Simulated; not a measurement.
```xyz
5
charge -1, multiplicity 1
F     0.1801   -0.5028    1.2918
B     0.2528   -0.6141   -0.1077
F     0.9490    0.4900   -0.6300
F    -1.0465   -0.6449   -0.6435
F     0.9287   -1.7985   -0.4492
```

What structure does this define?

The species is BF₄⁻. The point group is Td. Coordination: 1 B tetrahedral.

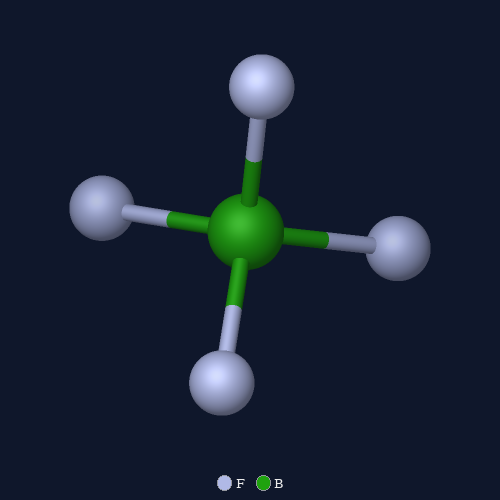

(Drawn from a calculation with the program.)

Cost: the CCSD(T)/def2-TZVPPD run behind this (5 atoms in its input) took 22 s of wall time on 2 threads of Arm Neoverse V2. The host was shared, so the time is rough. The program was a development build.
